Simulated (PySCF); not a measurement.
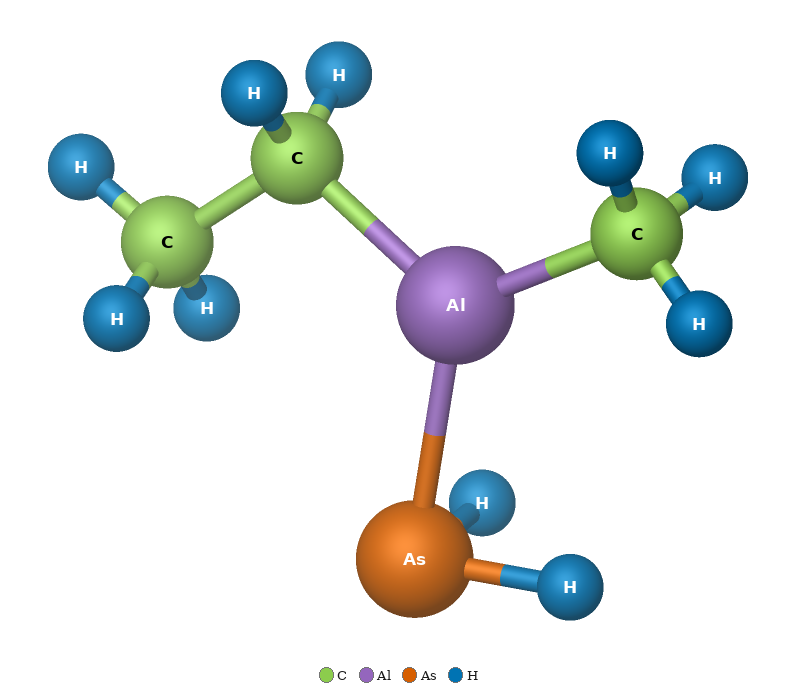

Computed geometry: GFN2-xTB optimisation. No frequency run is at hand to confirm it as a minimum. Level of theory: CAM-B3LYP/def2-SVPD, gas phase (PySCF 2.14.0). Excitations: vertical, linear response.

Q: Give the mean static polarisability at this level.

A: 98.6 bohr³.

Q: Estimate the HOMO energy (Kohn–Sham orbital).

A: −8.14 eV.

Q: Estimate the lowest vertical singlet excitation.

A: 4.72 eV.

Q: Estimate the LUMO energy (Kohn–Sham orbital).

A: −0.07 eV.

The geometry is semi-empirical. Around Al, As such bond lengths and angles can be off by a tenth of an ångström or more and by several degrees, and values that hang on the shape move with them.

The TDDFT CAM-B3LYP/def2-SVPD run behind this (15 atoms in its input) took 71 s (wall time) on one thread of Arm Neoverse N1, with a peak memory of 0.94 GiB. The host was shared, so the time is rough.
